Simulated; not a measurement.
# 64HfO₂–36SiO₂ (mol %) glass: distribution of bond angles

A 64HfO₂–36SiO₂ (mol %) glass at 6.48 g/cm³. 84 atoms were melted at 5000 K with the pair potential of Pedone and co-workers (2006) and cooled to 300 K at 50 K/ps; then Hf took the place of Zr. After that cell and atoms were relaxed with PBE, which took the density from 6.11 to 6.48 g/cm³.

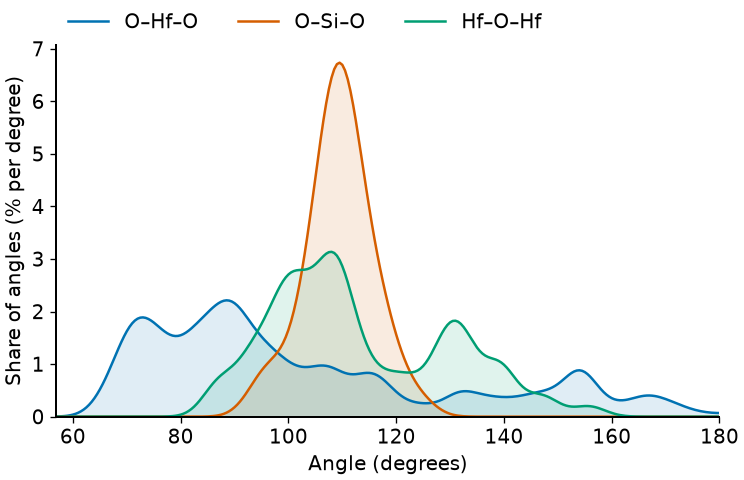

The O–Hf–O angles average 103.1° with a standard deviation of 29.1°; 11 of the 18 Hf atoms have six neighbours, 4 seven and 3 five, counted to 2.6 Å. The O–Si–O angles average 109.4° with a standard deviation of 6.1°; nearly all Si atoms have four neighbours. The Hf–O–Hf angles average 113.3° with a standard deviation of 16.5°. The curves are smoothed by 3°.

Values given without a source come from calculations.

Cost of the run (cell relaxation, PBE, Hf9Si5O28, 84 atoms, k-mesh 1×1×1, cutoff 420 eV): 6.6 min of wall time on 4 threads of Arm Neoverse V2, shared host.
